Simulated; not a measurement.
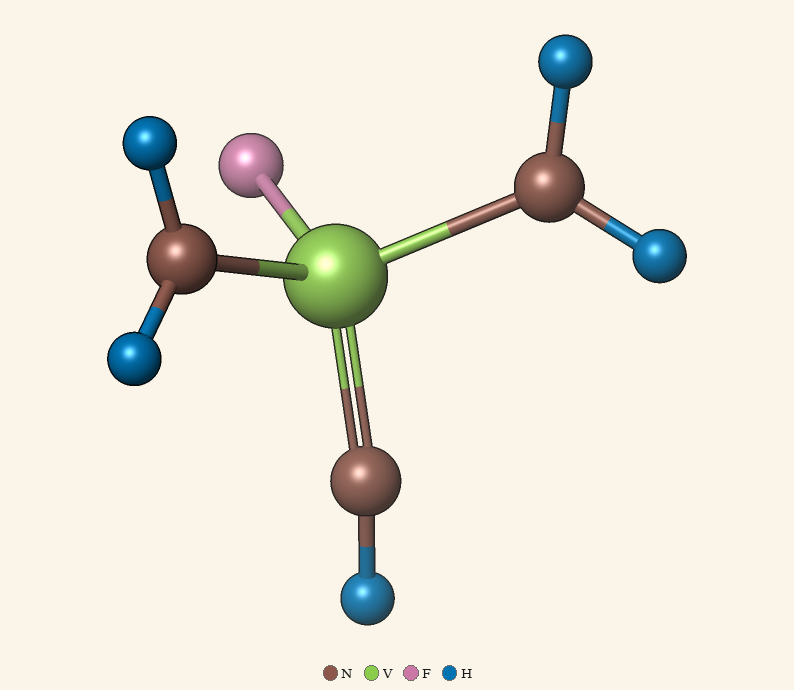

The structure as it stands in the input.

The calculation was set up as follows.

```yaml
crystal:
  periodic: [false, false, false]
  atoms:
    - {symbol: N, position_ang: [-1.274244, 0.695160, 0.856699]}
    - {symbol: V, position_ang: [-0.377700, -0.022208, -0.270102]}
    - {symbol: N, position_ang: [0.252096, -1.551285, 0.507037]}
    - {symbol: N, position_ang: [0.953682, 1.165865, -0.663779]}
    - {symbol: F, position_ang: [-1.235617, -0.436197, -1.745003]}
    - {symbol: H, position_ang: [-2.085612, 1.100917, 1.305376]}
    - {symbol: H, position_ang: [0.922611, -2.149844, 0.043454]}
    - {symbol: H, position_ang: [0.103012, -1.833441, 1.461955]}
    - {symbol: H, position_ang: [1.719117, 0.926833, -1.280021]}
    - {symbol: H, position_ang: [1.105854, 2.053001, -0.212617]}
basis:
  gaussian: {orbitals: "6-31G*"}
magnetization: {spin_polarized: true, initial_magnetization: 0}
hamiltonian: {xc: {name: PBE}, dispersion: d3bj}
md: {timestep: 1 fs, n_steps: 20, ensemble: nvt_langevin, temperature: 700, initial_velocities: maxwell_boltzmann, friction: 0.01, seed: 870}
```

It was started with:

```sh
dft run in.yaml --threads 4 --pin off --events-out ev --progress --plain --max-ram 10444MiB
```

Output (its end):

```
mean field -32943.27155051 eV, -1210.6428997297 hartree, gradient 1.5e-5 eV, S^2 0.000000; 1 other end points of the search recorded, 0 dependent functions left out
the calculation of the forces begins
reference -32943.27163201 eV, -1210.6429027249 hartree; 29, 29 occupied and 77, 77 virtual orbitals, 1322 factors
md step    20: t =    20.00 fs  T =   445.4 K  F+E_penalty+E_count = -32943.46684538 eV  E_kin = 0.575780 eV  (32 SCF iters, 3 dispersion substeps)
Total energy: -32943.46692688 eV, -1210.6500796789 hartree
Atom 0 at    -1.280481     0.650440     0.908687 Å, force     1.551269    -0.505630    -1.980831 eV/Å
Atom 1 at    -0.320629    -0.000050    -0.299128 Å, force    -0.984450    -0.585542     1.933503 eV/Å
Atom 2 at     0.338285    -1.575761     0.641082 Å, force    -1.448729     1.807473    -1.180309 eV/Å
Atom 3 at     0.955392     1.273135    -0.772803 Å, force    -0.466464     1.622677     0.538725 eV/Å
Atom 4 at    -1.281021    -0.472758    -1.706761 Å, force     0.290863     0.050255     0.245288 eV/Å
Atom 5 at    -1.536916     1.056934     1.798467 Å, force    -0.390567     0.176471     0.447239 eV/Å
Atom 6 at     1.310220    -1.809664     0.558791 Å, force     0.809421    -0.455042     0.247808 eV/Å
Atom 7 at    -0.078007    -1.691574     1.565481 Å, force     0.463529    -0.202502     0.070002 eV/Å
Atom 8 at     1.482341     1.161665    -1.654578 Å, force    -0.141162     0.145003     0.219352 eV/Å
Atom 9 at     0.890750     2.314764    -0.491608 Å, force     0.316291    -2.053164    -0.540776 eV/Å
Dipole moment:     0.526479     0.333345     0.333849 e Å
```

Self-consistency was reached.

The calculation behind this (10 atoms in its input) took 49 s of wall time on 4 threads of Arm Neoverse V1. The host was shared, and the program was a development build.
